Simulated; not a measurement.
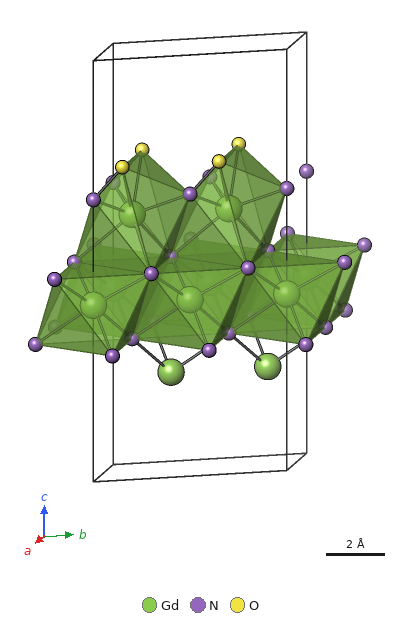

**Figure 1.** The starting structure (polyhedral view of the 1 × 2 repeat of the cell, with the vacuum cut short, seen slightly off an axis; polyhedra are completed across the faces of the cell). An atom can appear more than once, as a periodic image.

Geometry relaxation of Gd₃N₃O (part 1 of 3)

The run: geometry relaxation of Gd₃N₃O (slab, 7 atoms in the cell). Method and program: DFT PBE, scalar-relativistic, plane waves, PAW, spin-polarised.

The input holds or restrains some coordinates. Forces given for the steps count only the free coordinates. It belongs to a series of runs on one base structure; here: O put at a bridge Gd-Gd site. Figures and captions count atoms from 1; the log counts them from 0 in places.

### Input file
```yaml
crystal:
  lattice:
    - [3.5245063086, 0.0, 0.0]
    - [-1.7622531543, 3.052311999, 0.0]
    - [0.0, 0.0, 26.194368376]
  atoms:
    - { symbol: Gd, position: [0.3333333333, 0.6666666667, 0.3244972307], spin: 7.69 }
    - { symbol: "N", position: [0.6666666667, 0.3333333333, 0.3794278805], spin: -0.12 }
    - { symbol: Gd, position: [0.0, 0.0, 0.4343585303], spin: 7.46 }
    - { symbol: "N", position: [0.3333333333, 0.6666666667, 0.4792106091], spin: -0.27 }
    - { symbol: Gd, position: [0.6666666667, 0.3333333333, 0.5458252814], spin: 7.25 }
    - { symbol: "N", position: [0.0, 0.0, 0.5753317207], spin: -0.7 }
    - { symbol: O, position: [0.1666666667, 0.3333333333, 0.6203795715], spin: 2.0 }
basis:
  ecutwfc: 420
kpoints:
  mp_grid: { grid: [9, 9, 1] }
hamiltonian:
  xc: pbe
scf:
  occupations: { method: gaussian, width: 0.1 }
  lower_state_search: "off"
output:
  forces: true
  eigenvalues: true
  populations: true
  write_density: true
  write_potential: true
  elf: true
  volumetric_format: npy
magnetization:
  spin_polarized: true
relax:
  adjacent_minimum: "off"
  f_tol: 0.03
  max_steps: 70
  constraints: [{ sites: [0, 1, 2] }]
efield:
  axis: 3
  dipole_correction: true
  ramp_width: 0.04
```

Hardware: 4 threads of Arm Neoverse V1, 24 GiB of memory available, shared host.

Launch command:
```bash
dft run input.yaml --threads 4 --pin off --max-ram 10240MiB --backend cpu --events-out ev --progress --plain --runs-dir out
```

### The program's output
```
Gd: projections on atomic orbitals take those of the free atom [Kr 4d10] 4f7 5s2 5p6 5d1 6s2, of charge +0.00 (hamiltonian.pseudopotentials.projection_atoms); the dataset's partial waves leave at most 2.5e-4 of an orbital's norm unspanned inside its sphere
Engine: dft, aarch64-unknown-linux-gnu
Pseudopotentials: kind: paw
Pseudopotential: Gd, paw, valence charge 18, recommended cutoff 420 eV (normal), Gd.paw
Pseudopotential: N, paw, valence charge 5, recommended cutoff 420 eV (normal), N.paw
Pseudopotential: O, paw, valence charge 6, recommended cutoff 420 eV (normal), O.paw
Functional definition: PBE
  parameter kappa = 0.804
  parameter beta = 0.06672455060314922
  exchange = pbe_x(kappa = kappa, mu = beta*pi^2/3)
  correlation = pbe_c(beta = beta)
Crystal: 7 atoms, lattice volume = 281.796 Å³
Basis set: ecut = 420 eV, 5469 PW (Γ), exchange–correlation on 48×48×360 points (8 copies of the dense FFT grid, shifted against one another)
Bands: 61, of which v1, the nominal top of the filled ones, is band 38 counted from 1 (37 counted from 0)
Symmetry: 2 space group operations
k-points: 25 of 81 (time reversal used)
Non-local potential: Gd, projectors of the file, l = 0: 3, l = 1: 2, l = 2: 2, l = 3: 3
Non-local potential: N, projectors of the file, l = 0: 2, l = 1: 2, l = 2: 1
Non-local potential: O, projectors of the file, l = 0: 2, l = 1: 2, l = 2: 1
PAW form: soft (Blöchl's): semilocal exchange-correlation on the pseudo side does not see the compensation charge
PAW one-centre angular grid: Gd, 590 points (default); XC on 64 Gauss nodes
PAW one-centre angular grid: N, 110 points (default); XC on 64 Gauss nodes
PAW one-centre angular grid: O, 110 points (default); XC on 64 Gauss nodes
Initial density: superposition of atomic densities (neutral atoms: chi_scale 0, normalization atom)
Starting moments: Σ|m| = 25.49 μB on 7 of 7 sites
Initial wavefunctions: pseudopotential atomic-orbital guess
Functional: x = pbe(κ = 0.804, μ = 0.2195149727645171), c = pbe(β = 0.06672455060314922)
SCF iter   1: F=—  HF=-29722.054694 eV  |F-HF|=—  |Δ(HF+E_count)|=         —  Δρ=1.79e-1 (↑1.31e-1 ↓1.79e-1)  dr2=1.05e2  dr2_m=5.55e1  M=21.000 μB ∫|m|=22.193 μB  β_m=0.30  ethr=3.10e-3  p=0.000 e·Å  D=1.65e-7 V/Å  ΔV_dip=-0.00 eV  dr2_dipole=2.99e1  V_vac-E_F(+/−)=8.24/8.24 eV  ⟨swp⟩=7.6  Hψ=13466  notcnv=0  defer=2
efield: sawtooth ramp at fractional position 0.9524 (placed from the atoms, in the widest stretch of the axis that holds none; the zero of the levels goes with the place), width 0.0400; the density the first Hamiltonian is built on has a dipole p = 0.000 e·Å; the dipole correction subtracts the counter field D = 1.65e-7 V/Å, which shifts the + side's vacuum level by -0.00 eV against the − side's; the planar-averaged density in the ramp window peaks in size at 9.8e-7 e/Å³
preconditioner: auto → Resta (q_TF=auto, 2.188 Å⁻¹)  ε∞=3.2  [insulator: Δε(μ)=0.383 eV  Ē_g=12.477 eV  σ=0.100 eV  W_gap=0.99  n_scr=60 (ndim 8)  ℏωp=18.4 eV  f_vac=0.574  D(μ)=0.02/eV (n_scr^D=0)  ε∞_Penn≈3.2  vacuum switching on, ρ_ref=1.1e-2 e/Å³]
spin=Collinear: Resta preconditioning applied to the charge; magnetization (m = ρ↑ − ρ↓) channel mixes plain (no charge-response kernel on spin).
SCF iter   2: F=—  HF=-29816.595483 eV  |F-HF|=—  |Δ(HF+E_count)|=    9.45e1  Δρ=3.49e-1 (↑3.49e-1 ↓3.37e-1)  dr2=9.28e3  dr2_m=8.76e1  M=8.205 μB ∫|m|=8.625 μB  β_m=0.30  ethr=3.10e-3  p=-1.008 e·Å  D=-6.47e-1 V/Å  ΔV_dip=16.95 eV  dr2_dipole=4.10e3  V_vac-E_F(+/−)=14.96/-1.99 eV  ⟨swp⟩=16.1  Hψ=20545  notcnv=0  defer=473  κ⁻¹=1.0e0(r=1)
preconditioner: auto → LDOS  [metal: Δε(μ)=0.018 eV  Ē_g=12.211 eV  σ=0.100 eV  W_gap=0.10  n_scr=60 (ndim 8)  ℏωp=18.0 eV  f_vac=0.582  D(μ)=8.65/eV (n_scr^D=72)]
spin=Collinear: LDOS preconditioning applied to the charge; magnetization (m = ρ↑ − ρ↓) channel mixes plain (no charge-response kernel on spin).
SCF iter   3: F=—  HF=-29732.543170 eV  |F-HF|=—  |Δ(HF+E_count)|=    8.41e1  Δρ=3.01e-1 (↑2.14e-1 ↓3.01e-1)  dr2=2.02e3  dr2_m=2.67e1  M=9.691 μB ∫|m|=10.375 μB  β_m=0.30  ethr=3.10e-3  p=-0.035 e·Å  D=-2.22e-2 V/Å  ΔV_dip=0.58 eV  dr2_dipole=4.65e2  V_vac-E_F(+/−)=8.94/8.36 eV  ⟨swp⟩=7.9  Hψ=14199  notcnv=0  defer=445  κ⁻¹=4.1e-3(r=2)
SCF iter   4: F=—  HF=-29715.979085 eV  |F-HF|=—  |Δ(HF+E_count)|=    1.66e1  Δρ=1.90e-1 (↑1.61e-1 ↓1.90e-1)  dr2=5.92e1  dr2_m=7.78e1  M=20.978 μB ∫|m|=21.612 μB  β_m=0.30  ethr=3.10e-3  p=-0.002 e·Å  D=-1.46e-3 V/Å  ΔV_dip=0.04 eV  dr2_dipole=2.39e1  V_vac-E_F(+/−)=8.27/8.22 eV  ⟨swp⟩=6.1  Hψ=8308  notcnv=0  defer=411  κ⁻¹=9.0e-5(r=3)
SCF iter   5: F=—  HF=-29716.438359 eV  |F-HF|=—  |Δ(HF+E_count)|=   4.59e-1  Δρ=1.15e-1 (↑1.15e-1 ↓9.89e-2)  dr2=9.21e1  dr2_m=2.41e1  M=18.721 μB ∫|m|=19.906 μB  β_m=0.30  ethr=3.10e-3  p=-0.064 e·Å  D=-4.08e-2 V/Å  ΔV_dip=1.07 eV  dr2_dipole=2.57e1  V_vac-E_F(+/−)=8.36/7.28 eV  ⟨swp⟩=5.3  Hψ=7132  notcnv=0  defer=407  κ⁻¹=4.6e-5(r=4)
SCF iter   6: F=—  HF=-29717.171076 eV  |F-HF|=—  |Δ(HF+E_count)|=   7.33e-1  Δρ=9.55e-2 (↑9.55e-2 ↓8.80e-2)  dr2=8.95e0  dr2_m=2.11e1  M=20.287 μB ∫|m|=21.055 μB  β_m=0.30  ethr=3.10e-3  p=-0.071 e·Å  D=-4.58e-2 V/Å  ΔV_dip=1.20 eV  dr2_dipole=1.85e0  V_vac-E_F(+/−)=8.39/7.18 eV  ⟨swp⟩=3.8  Hψ=4702  notcnv=0  defer=414  κ⁻¹=3.7e-6(r=5)
SCF iter   7: F=—  HF=-29718.054202 eV  |F-HF|=—  |Δ(HF+E_count)|=   8.83e-1  Δρ=7.59e-2 (↑7.27e-2 ↓7.59e-2)  dr2=2.31e0  dr2_m=1.40e1  M=20.836 μB ∫|m|=21.506 μB  β_m=0.30  ethr=3.10e-3  p=-0.072 e·Å  D=-4.62e-2 V/Å  ΔV_dip=1.21 eV  dr2_dipole=1.48e-1  V_vac-E_F(+/−)=8.35/7.13 eV  ⟨swp⟩=1.6  Hψ=3545  notcnv=0  defer=412  κ⁻¹=3.4e-6(r=6)
SCF iter   8: F=—  HF=-29718.528086 eV  |F-HF|=—  |Δ(HF+E_count)|=   4.74e-1  Δρ=6.07e-2 (↑5.31e-2 ↓6.07e-2)  dr2=1.49e0  dr2_m=8.22e0  M=20.990 μB ∫|m|=21.642 μB  β_m=1.20  ethr=3.08e-3  p=-0.088 e·Å  D=-5.66e-2 V/Å  ΔV_dip=1.48 eV  dr2_dipole=4.53e-1  V_vac-E_F(+/−)=8.14/6.65 eV  ⟨swp⟩=3.0  Hψ=4076  notcnv=0  defer=383
Mixer restart at iter 8: flushing history
spin-set hold released at iteration 8 (site moments contracting): the magnetisation degrees of freedom join the quasi-Newton model from the next iteration; the mixer history was flushed
SCF iter   9: F=—  HF=-29717.361239 eV  |F-HF|=—  |Δ(HF+E_count)|=    1.17e0  Δρ=1.23e-2 (↑1.23e-2 ↓7.75e-3)  dr2=1.98e0  dr2_m=1.30e-1  M=21.081 μB ∫|m|=21.810 μB  β_m=0.32  ethr=1.99e-3  p=-0.124 e·Å  D=-7.94e-2 V/Å  ΔV_dip=2.08 eV  dr2_dipole=7.65e-1  V_vac-E_F(+/−)=8.00/5.92 eV  ⟨swp⟩=2.5  Hψ=5949  notcnv=0  defer=382
density mixer auto → msr1: a metal under ldos (density of states about μ 1.59 of a free-electron gas's, 60 screened modes)
SCF iter  10: F=—  HF=-29718.220954 eV  |F-HF|=—  |Δ(HF+E_count)|=   8.60e-1  Δρ=1.11e-2 (↑1.11e-2 ↓8.13e-3)  dr2=1.10e0  dr2_m=1.70e-1  M=20.972 μB ∫|m|=21.839 μB  β_m=0.66  ethr=1.99e-3  p=-0.159 e·Å  D=-1.02e-1 V/Å  ΔV_dip=2.67 eV  dr2_dipole=4.25e-1  V_vac-E_F(+/−)=7.90/5.23 eV  ⟨swp⟩=2.1  Hψ=3757  notcnv=0  defer=385
SCF iter  11: F=—  HF=-29719.204224 eV  |F-HF|=—  |Δ(HF+E_count)|=   9.83e-1  Δρ=8.13e-3 (↑6.85e-3 ↓8.13e-3)  dr2=3.76e-1  dr2_m=7.08e-2  M=20.809 μB ∫|m|=22.363 μB  β_m=0.56  ethr=1.46e-3  p=-0.214 e·Å  D=-1.37e-1 V/Å  ΔV_dip=3.60 eV  dr2_dipole=1.25e-2  V_vac-E_F(+/−)=7.72/4.12 eV  ⟨swp⟩=3.4  Hψ=6178  notcnv=0  defer=386
SCF iter  12: F=—  HF=-29719.236439 eV  |F-HF|=—  |Δ(HF+E_count)|=   3.22e-2  Δρ=5.58e-3 (↑5.58e-3 ↓5.56e-3)  dr2=1.09e-1  dr2_m=6.54e-2  M=20.601 μB ∫|m|=22.459 μB  β_m=0.78  ethr=5.02e-4  p=-0.226 e·Å  D=-1.45e-1 V/Å  ΔV_dip=3.80 eV  dr2_dipole=1.45e-2  V_vac-E_F(+/−)=7.66/3.86 eV  ⟨swp⟩=2.9  Hψ=5674  notcnv=0  defer=387
SCF iter  13: F=—  HF=-29719.275992 eV  |F-HF|=—  |Δ(HF+E_count)|=   3.96e-2  Δρ=4.96e-3 (↑4.96e-3 ↓4.46e-3)  dr2=6.49e-2  dr2_m=4.66e-2  M=20.543 μB ∫|m|=22.723 μB  β_m=0.89  ethr=1.45e-4  p=-0.225 e·Å  D=-1.44e-1 V/Å  ΔV_dip=3.78 eV  dr2_dipole=8.68e-3  V_vac-E_F(+/−)=7.60/3.82 eV  ⟨swp⟩=2.1  Hψ=3942  notcnv=0  defer=382
SCF iter  14: F=—  HF=-29719.306321 eV  |F-HF|=—  |Δ(HF+E_count)|=   3.03e-2  Δρ=5.93e-3 (↑1.61e-3 ↓5.93e-3)  dr2=1.22e0  dr2_m=1.97e-2  M=20.500 μB ∫|m|=23.126 μB  β_m=0.73  ethr=8.65e-5  p=-0.219 e·Å  D=-1.40e-1 V/Å  ΔV_dip=3.68 eV  dr2_dipole=5.38e-1  V_vac-E_F(+/−)=7.38/3.70 eV  ⟨swp⟩=3.4  Hψ=5875  notcnv=0  defer=383  recentre
SCF iter  15: F=—  HF=-29719.294428 eV  |F-HF|=—  |Δ(HF+E_count)|=   1.19e-2  Δρ=5.02e-3 (↑1.18e-3 ↓5.02e-3)  dr2=7.24e-1  dr2_m=1.96e-2  M=20.582 μB ∫|m|=23.155 μB  β_m=0.65  ethr=8.65e-5  p=-0.217 e·Å  D=-1.39e-1 V/Å  ΔV_dip=3.65 eV  dr2_dipole=3.31e-1  V_vac-E_F(+/−)=7.33/3.68 eV  ⟨swp⟩=1.8  Hψ=3522  notcnv=0  defer=372
SCF iter  16: F=—  HF=-29719.304375 eV  |F-HF|=—  |Δ(HF+E_count)|=   9.95e-3  Δρ=1.54e-3 (↑1.10e-3 ↓1.54e-3)  dr2=4.94e-2  dr2_m=2.37e-3  M=20.618 μB ∫|m|=22.969 μB  β_m=0.58  ethr=8.65e-5  p=-0.216 e·Å  D=-1.39e-1 V/Å  ΔV_dip=3.64 eV  dr2_dipole=2.03e-2  V_vac-E_F(+/−)=7.37/3.73 eV  ⟨swp⟩=2.0  Hψ=4578  notcnv=0  defer=371
SCF iter  17: F=—  HF=-29719.303719 eV  |F-HF|=—  |Δ(HF+E_count)|=   6.57e-4  Δρ=8.75e-4 (↑5.10e-4 ↓8.75e-4)  dr2=2.19e-3  dr2_m=9.14e-4  M=20.635 μB ∫|m|=22.926 μB  β_m=0.60  ethr=6.59e-5  p=-0.215 e·Å  D=-1.38e-1 V/Å  ΔV_dip=3.61 eV  dr2_dipole=1.30e-4  V_vac-E_F(+/−)=7.36/3.75 eV  ⟨swp⟩=1.7  Hψ=3168  notcnv=0  defer=371
SCF iter  18: F=—  HF=-29719.304526 eV  |F-HF|=—  |Δ(HF+E_count)|=   8.08e-4  Δρ=4.09e-4 (↑2.82e-4 ↓4.09e-4)  dr2=1.47e-3  dr2_m=2.05e-4  M=20.643 μB ∫|m|=22.946 μB  β_m=0.66  ethr=2.92e-6  p=-0.215 e·Å  D=-1.38e-1 V/Å  ΔV_dip=3.61 eV  dr2_dipole=3.11e-4  V_vac-E_F(+/−)=7.34/3.73 eV  ⟨swp⟩=2.1  Hψ=4508  notcnv=0  defer=374
SCF iter  19: F=—  HF=-29719.304730 eV  |F-HF|=—  |Δ(HF+E_count)|=   2.04e-4  Δρ=2.33e-4 (↑1.49e-4 ↓2.33e-4)  dr2=9.61e-4  dr2_m=7.31e-5  M=20.655 μB ∫|m|=22.962 μB  β_m=0.68  ethr=1.96e-6  p=-0.215 e·Å  D=-1.38e-1 V/Å  ΔV_dip=3.62 eV  dr2_dipole=3.62e-4  V_vac-E_F(+/−)=7.33/3.71 eV  ⟨swp⟩=2.0  Hψ=4203  notcnv=0  defer=373
SCF iter  20: F=—  HF=-29719.304806 eV  |F-HF|=—  |Δ(HF+E_count)|=   7.59e-5  Δρ=9.57e-5 (↑7.92e-5 ↓9.57e-5)  dr2=7.57e-5  dr2_m=8.32e-6  M=20.652 μB ∫|m|=22.949 μB  β_m=0.59  ethr=1.28e-6  p=-0.216 e·Å  D=-1.39e-1 V/Å  ΔV_dip=3.63 eV  dr2_dipole=1.22e-6  V_vac-E_F(+/−)=7.34/3.71 eV  ⟨swp⟩=2.0  Hψ=3468  notcnv=0  defer=373
SCF iter  21: F=-29719.304806 eV  HF=-29719.304815 eV  |F-HF|=9.19e-6  |Δ(HF+E_count)|=   9.27e-6  Δρ=4.03e-5 (↑2.83e-5 ↓4.03e-5)  dr2=2.00e-5  dr2_m=7.76e-7  M=20.654 μB ∫|m|=22.952 μB  ethr=3.00e-8  p=-0.216 e·Å  D=-1.39e-1 V/Å  ΔV_dip=3.63 eV  dr2_dipole=2.33e-6  V_vac-E_F(+/−)=7.34/3.70 eV  ⟨swp⟩=27.6  Hψ=39081  notcnv=0
SCF 1 converged in 21 iterations: F = -29719.304806 eV  dr2 = 2.00e-5
  greatest PAW one-centre occupation: 0.999 electrons in one spin orbital (limit 2), on the Gd atom at site 0 (counted from 0), in its partial waves of l = 0
relax step   1: F+E_penalty+E_count = -29719.30480610 eV  Δ(F+E_penalty+E_count) = +0.000e0 eV  max|allowed force component| = 4.618e0 eV/Å  Δτ_max = 0.0000 Å  (21 SCF iters, dr2 threshold 2.25e-5 eV, accepted)
Initial density: handed on by an earlier stage of this run
Starting moments: Σ|m| = 25.49 μB on 7 of 7 sites; this step starts from the density that it was given
Initial wavefunctions: those handed on with the density
iter 1 solved again at ethr=5.38e-4 eV; its pass at ethr=3.10e-3 eV (dr2=4.04e-1 eV) is discarded
```

Timing: the PBE relaxation behind this (7 atoms in its input) took 5.6 min of wall time on 4 threads of Arm Neoverse V1. The machine was shared, and the program was a development build.
